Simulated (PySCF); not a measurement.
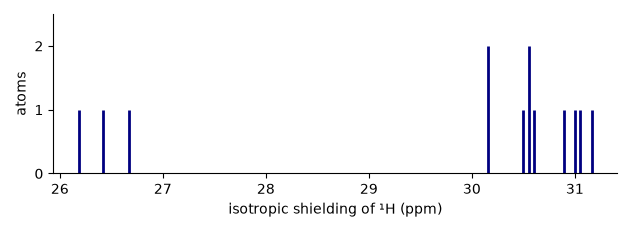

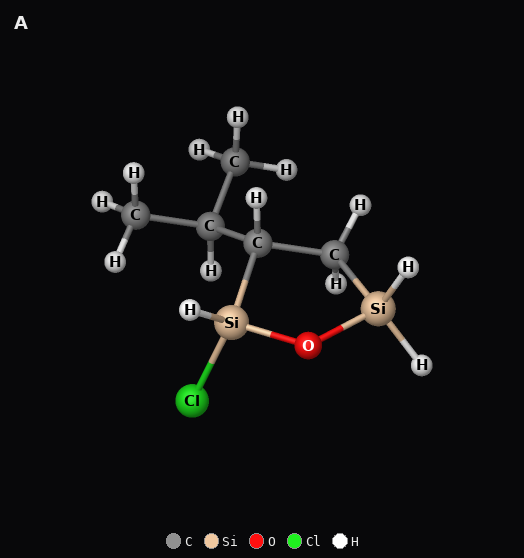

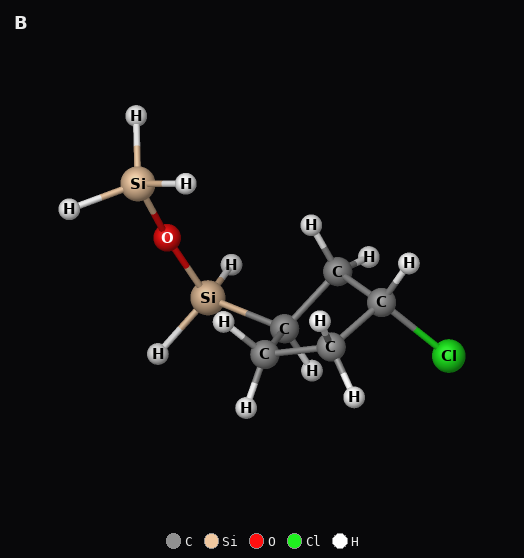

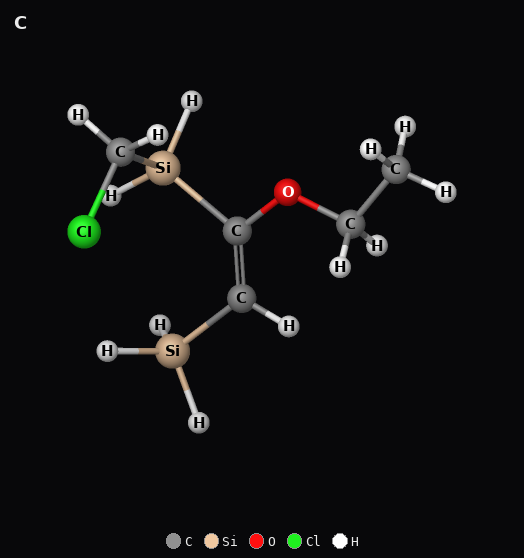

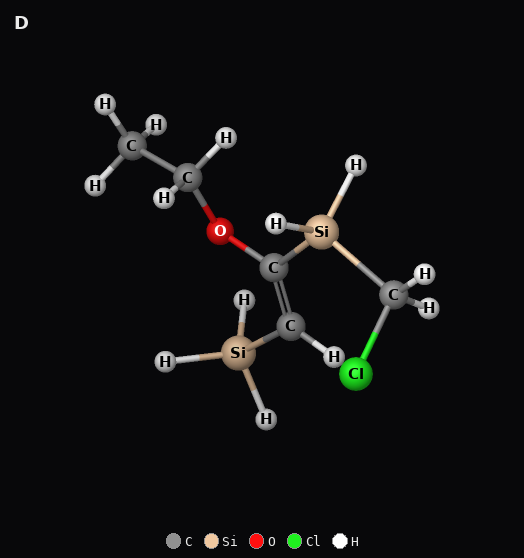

The sticks are computed shieldings of one of the molecules, for one fixed geometry (GFN2-xTB) with near-equal lines merged to their mean. Low shielding means a high chemical shift. Method: GIAO PBE0/pcSseg-1 NMR shielding, non-relativistic, gas phase (PySCF 2.14.0).

### Which molecule gives this pattern?

A, `CC(C)[C@@H]1C[SiH2]O[Si@@H]1Cl`. Its 13 H atoms give lines at 26.18, 26.42, 26.68, 30.15 (2 atoms), 30.49, 30.56 (2 atoms), 30.60, 30.89, 31.00, 31.05, 31.16 ppm.

The geometry is semi-empirical. Around Si such bond lengths and angles can be off by a tenth of an ångström or more and by several degrees, and values that hang on the shape move with them.

Timing: 4 timed runs behind this (PBE0/pcSseg-1 NMR shielding; inputs of 22 atoms) took 1.9 min of wall time each, on one thread of Arm Neoverse N1. The hosts were shared with other jobs, which can slow a run.
